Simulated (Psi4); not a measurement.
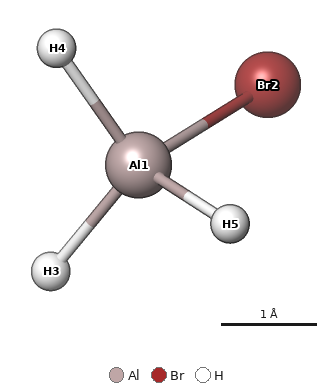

Figure 1. The structure as given in the input (ball-and-stick view, seen at a tilt; atoms are numbered from 1 in the order of the input). Sticks mark near contacts. Bond lengths as drawn: Al–Br 2.30 Å and Al–H 1.60 Å.

## Run report: AlH₃Br (charge −1), property calculation

AlH₃Br, charge −1, SMILES [AlH3-][Br], computed with MN15/6-311G**, RKS (Psi4 1.11).

The geometry comes from this level: GFN2-xTB.

### What the program printed
```
Psi4 1.11 release

   => Loading Basis Set <=

    Name: 6-311G**
    Role: ORBITAL
    Keyword: BASIS

         ---------------------------------------------------------
                                   SCF
                              RKS Reference
                        1 Threads,   1525 MiB Core
         ---------------------------------------------------------

  ==> Geometry <==

    Molecular point group: c1
    Full point group: C1

    Geometry (in Angstrom), charge = -1, multiplicity = 1:

       Center              X                  Y                   Z               Mass
    ------------   -----------------  -----------------  -----------------  -----------------
         AL           1.025506600963    -0.015807368299    -1.301012278996    26.981538530000
         BR          -0.400973399037     0.006192631701     0.508667721004    78.918337600000
         H            1.047716600963     1.473312631701    -1.896852278996     1.007825032230
         H            0.430086600963    -1.072877368299    -2.350142278996     1.007825032230
         H            2.465746600963    -0.462157368299    -0.753772278996     1.007825032230

  Running in c1 symmetry.

  Rotational constants: A =      2.36713  B =      0.13557  C =      0.13556 [cm^-1]
  Rotational constants: A =  70964.67581  B =   4064.20572  C =   4064.07738 [MHz]
  Nuclear repulsion =  135.491188505675325

  Charge       = -1
  Multiplicity = 1
  Electrons    = 52
  Nalpha       = 26
  Nbeta        = 26

  ==> Algorithm <==

  SCF Algorithm Type is DF.
  DIIS enabled.
  MOM disabled.
  Fractional occupation disabled.
  Guess Type is SAD.
  Energy threshold   = 1.00e-06
  Density threshold  = 1.00e-06
  Integral threshold = 1.00e-12

  ==> Primary Basis <==

  Basis Set: 6-311G**
    Blend: 6-311G**
    Number of shells: 42
    Number of basis functions: 88
    Number of Cartesian functions: 92
    Spherical Harmonics?: true
    Max angular momentum: 2

  ==> DFT Potential <==

   => LibXC <=

    Version 7.1.2

   => Composite Functional: MN15 <=

   MN15 Hybrid Meta-GGA Exchange-Correlation Functional

    Deriv               =              1
    GGA                 =           TRUE
    Meta                =           TRUE

    Exchange Hybrid     =           TRUE
    MP2 Hybrid          =          FALSE

   => Exchange Functionals <=

    1.0000   XC_HYB_MGGA_X_MN15

   => Exact (HF) Exchange <=

    0.4400               HF

   => Correlation Functionals <=

    1.0000   XC_MGGA_C_MN15

   => LibXC Density Thresholds  <==

    XC_MGGA_C_MN15:  1.00E-15
    XC_HYB_MGGA_X_MN15:  1.00E-15

   => Molecular Quadrature <=

    Radial Scheme          =       TREUTLER
    Pruning Scheme         =           NONE
    Nuclear Scheme         =       TREUTLER

    Blocking Scheme        =         OCTREE
    BS radius alpha        =              1
    Pruning alpha          =              1
    Radial Points          =             75
    Spherical Points       =            302
    Total Points           =         109430
    Total Blocks           =            865
    Max Points             =            256
    Max Functions          =             82
    Weights Tolerance      =       1.00E-15

   => Loading Basis Set <=

    Name: (6-311G** AUX)
    Role: JKFIT
    Keyword: DF_BASIS_SCF

  ==> Integral Setup <==

  DFHelper Memory: AOs need 0.026 GiB; user supplied 0.676 GiB.
  SCF_SUBTYPE=INCORE selected. In-core MEM_DF algorithm will be used.
  Using in-core AOs.

  ==> MemDFJK: Density-Fitted J/K Matrices <==

    J tasked:                   Yes
    K tasked:                   Yes
    wK tasked:                   No
    Memory [MiB]:               692
    Algorithm:                 Core
    Schwarz Cutoff:           1E-12
    Mask sparsity (%):       4.5455
    Fitting Condition:        1E-10

   => Auxiliary Basis Set <=

  Basis Set: (6-311G** AUX)
    Blend: CC-PVTZ-JKFIT
    Number of shells: 118
    Number of basis functions: 418
    Number of Cartesian functions: 519
    Spherical Harmonics?: true
    Max angular momentum: 4

  Cached 100.0% of DFT collocation blocks in 0.441 [GiB].

  Minimum eigenvalue in the overlap matrix is 8.1792812324E-03.
  Reciprocal condition number of the overlap matrix is 1.7716731097E-03.
    Using symmetric orthogonalization.

  ==> Pre-Iterations <==

  SCF Guess: Superposition of Atomic Densities via on-the-fly atomic UHF (no occupation information).

   -------------------------
    Irrep   Nso     Nmo
   -------------------------
     A         88      88
   -------------------------
    Total      88      88
   -------------------------

  ==> Iterations <==

                           Total Energy        Delta E     RMS |[F,P]|

   @DF-RKS iter SAD: -2816.70852809989856   -2.81671e+03   0.00000e+00
   @DF-RKS iter   1: -2818.24797959913440   -1.53945e+00   2.62305e-02 DIIS/ADIIS
   @DF-RKS iter   2: -2818.18045965876900    6.75199e-02   2.97739e-02 DIIS/ADIIS
   @DF-RKS iter   3: -2818.79741792679988   -6.16958e-01   6.95548e-04 DIIS/ADIIS
   @DF-RKS iter   4: -2818.79847815506128   -1.06023e-03   3.62606e-04 DIIS/ADIIS
   @DF-RKS iter   5: -2818.79881313673195   -3.34982e-04   3.36434e-05 DIIS
   @DF-RKS iter   6: -2818.79881747232594   -4.33559e-06   8.31720e-06 DIIS
   @DF-RKS iter   7: -2818.79881776284128   -2.90515e-07   1.49850e-06 DIIS
   @DF-RKS iter   8: -2818.79881777225683   -9.41554e-09   1.56854e-07 DIIS
  Energy and wave function converged.

  ==> Post-Iterations <==

   Electrons on quadrature grid:
      Ntotal   =   52.0000068191 ; deviation = 6.819e-06

    Orbital Energies [Eh]
    ---------------------

    Doubly Occupied:

       1A   -479.700491     2A    -61.051395     3A    -55.681561
       4A    -55.679680     5A    -55.679679     6A    -55.007561
       7A     -8.077150     8A     -6.172904     9A     -6.168349
      10A     -6.168347    11A     -3.834507    12A     -2.519888
      13A     -2.515874    14A     -2.515869    15A     -2.458070
      16A     -2.456664    17A     -2.456663    18A     -2.453108
      19A     -2.453096    20A     -0.597060    21A     -0.268171
      22A     -0.169351    23A     -0.164711    24A     -0.164675
      25A     -0.116268    26A     -0.116205

    Virtual:

      27A      0.195071    28A      0.235861    29A      0.235933
      30A      0.300051    31A      0.304279    32A      0.304326
      33A      0.326690    34A      0.359863    35A      0.463008
      36A      0.506305    37A      0.506326    38A      0.548227
      39A      0.548289    40A      0.584488    41A      0.646114
      42A      0.646144    43A      0.767658    44A      0.814179
      45A      0.831937    46A      0.831974    47A      0.852302
      48A      0.852324    49A      0.948912    50A      0.962393
      51A      0.962494    52A      0.973341    53A      0.973597
      54A      1.273350    55A      1.505951    56A      1.617748
      57A      1.617889    58A      1.713270    59A      1.770023
      60A      1.770311    61A      1.981981    62A      2.099651
      63A      2.099682    64A      2.183837    65A      2.183925
      66A      2.194918    67A      2.658882    68A      2.680428
      69A      2.680781    70A      4.226402    71A      4.226465
      72A      4.273818    73A      4.273862    74A      4.319968
      75A      4.600532    76A      6.690915    77A      7.418714
      78A      7.418725    79A      7.461156    80A      7.992645
      81A      8.047938    82A      8.048248    83A     47.105803
      84A    115.570127    85A    286.316683    86A    286.316696
      87A    286.402991    88A    999.024036

    Final Occupation by Irrep:
              A
    DOCC [    26 ]
    NA   [    26 ]
    NB   [    26 ]

  @DF-RKS Final Energy: -2818.79881777225683

   => Energetics <=

    Nuclear Repulsion Energy =            135.4911885056753249
    One-Electron Energy =               -4201.7426783674109174
    Two-Electron Energy =                1311.2293911768958878
    DFT Exchange-Correlation Energy =     -63.7767190874174474
    Empirical Dispersion Energy =           0.0000000000000000
    VV10 Nonlocal Energy =                  0.0000000000000000
    Total Energy =                      -2818.7988177722572800

Computation Completed

Properties will be evaluated at   0.000000,   0.000000,   0.000000 [a0]

Properties computed using the SCF density matrix

 Multipole Moments:

 ------------------------------------------------------------------------------------
     Multipole            Electronic (a.u.)      Nuclear  (a.u.)        Total (a.u.)
 ------------------------------------------------------------------------------------

 L = 1.  Multiply by 2.5417464519 to convert [e a0] to [Debye]
 Dipole X            :         -7.2877149            6.1247283           -1.1629866
 Dipole Y            :          0.1139628           -0.0953854            0.0185774
 Dipole Z            :          9.2414508           -7.7678255            1.4736253
 Magnitude           :                                                    1.8773530

 ------------------------------------------------------------------------------------

	total time  =          5 seconds =       0.08 minutes

Properties will be evaluated at   0.000000,   0.000000,   0.000000 [a0]
OEProp: No title given, name of density matrix used for the following properties is 'SCF density'
  Lowdin Charges: (a.u.)
   Center  Symbol    Alpha    Beta     Spin     Total
       1    AL     6.47831  6.47831  0.00000  0.04338
       2    BR    17.65048 17.65048  0.00000 -0.30097
       3     H     0.62373  0.62373  0.00000 -0.24746
       4     H     0.62372  0.62372  0.00000 -0.24744
       5     H     0.62376  0.62376  0.00000 -0.24751

  Total alpha = 26.00000, Total beta = 26.00000, Total charge = -1.00000

  Wiberg Bond Indices using Orthogonal Lowdin Orbitals:

  Irrep: 1 Size: 5 x 5

                 1                   2                   3                   4                   5

    1     0.00000000000000     1.13121263011661     0.92348376965583     0.92350081640030     0.92346192607350
    2     1.13121263011661     0.00000000000000     0.02784970589311     0.02787285809224     0.02785997729980
    3     0.92348376965583     0.02784970589311     0.00000000000000     0.01193794069138     0.01195167234151
    4     0.92350081640030     0.02787285809224     0.01193794069138     0.00000000000000     0.01194368688378
    5     0.92346192607350     0.02785997729980     0.01195167234151     0.01194368688378     0.00000000000000

  Atomic Valences:

 #  #
 Irrep: 1
      1:    3.901659142246238
      2:    1.214795171401760
      3:    0.975223088581835
      4:    0.975255302067699
      5:    0.975217262598595
```

### Standard output
```
total energy -2818.79881777 hartree = -76703.42269 eV
```

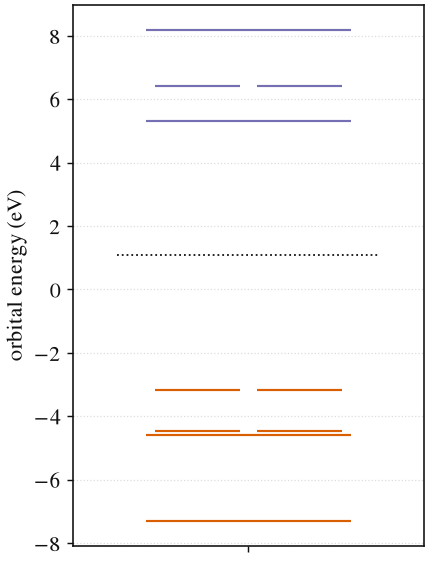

Figure 2. Orbital energies near the frontier; the dotted line parts filled from empty levels, and levels within 0.02 eV of each other stand side by side. Highest filled −3.16 eV, lowest empty 5.31 eV, 8.47 eV apart.

This output came from the following input.

### The input (calc.py)
```python
import psi4

psi4.set_memory('1600 MB')
psi4.set_num_threads(1)
psi4.set_output_file('output.dat', False)

with open('albrh3.xyz') as f:
    atoms = ''.join(f.readlines()[2:])
mol = psi4.geometry('-1 1\n' + atoms + 'symmetry c1')

options = {'basis': '6-311G**', 'scf_type': 'df'}
psi4.set_options(options)

energy_value, wavefunction = psi4.energy('mn15', return_wfn=True)
psi4.oeprop(wavefunction, 'LOWDIN_CHARGES', 'WIBERG_LOWDIN_INDICES')
print(f'total energy {energy_value:.8f} hartree = {energy_value * 27.211386:.5f} eV')
```

### File albrh3.xyz
```
5
AlBrH3
Al     0.111890    -0.001540    -0.142390
Br    -1.314590     0.020460     1.667290
H      0.134100     1.487580    -0.738230
H     -0.483530    -1.058610    -1.191520
H      1.552130    -0.447890     0.404850
```

Command:
```bash
python calc.py
```

### Key numbers

- outcome: converged
- total energy: −2818.798818 hartree
- basis functions: 88
- HOMO: −3.16 eV
- LUMO: 5.31 eV
- hardware: 1 thread of Intel Xeon (Sapphire Rapids), 64 GiB of memory available, shared host
- wall time: 6.6 s
- peak memory: 0.69 GiB
